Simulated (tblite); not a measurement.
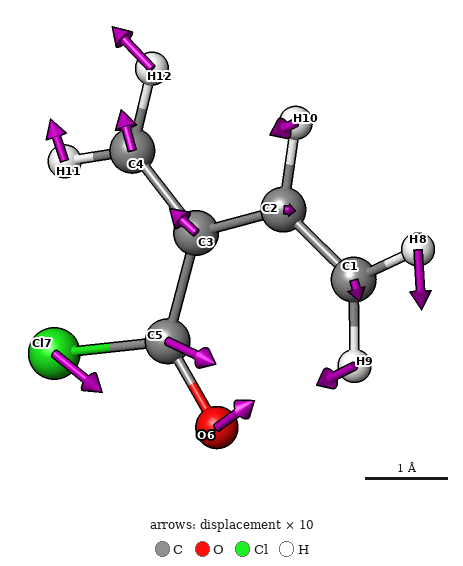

A relaxation of C5H5ClO. The starting structure is drawn; purple arrows show the displacements, 10 times their true length. The two geometries are superimposed by the best rigid fit.

A ball-and-stick model, seen from a free direction.

Computed with tblite 0.8.0, GFN2-xTB geometry optimisation, gas phase. 

What did the optimiser do to the structure, and how much energy did it gain?

The largest moves after the best rigid fit, 0.085 Å, are those of C5 and Cl7. Largest moves by element: Cl 0.085 Å, C 0.085 Å, H 0.076 Å, O 0.070 Å. Near-neighbour distances that change, for instance: C5–O6 1.249 → 1.187 Å, C2–C3 1.423 → 1.465 Å, C2–H10 1.108 → 1.084 Å, C1–H8 1.098 → 1.077 Å. Bond angles that change, for instance: C2–C3–C5 125.5° → 118.7°, C4–C3–C5 115.5° → 121.8°, C3–C5–Cl7 118.6° → 114.2°. After 28 geometry steps the energy has fallen by 6.55 kcal/mol.

Time and hardware: the GFN2-xTB geometry optimisation behind this (12 atoms in its input) needed 0.13 s of wall time on one thread of Arm Neoverse V2, with a peak memory of 0.18 GiB. The host was shared with other jobs.
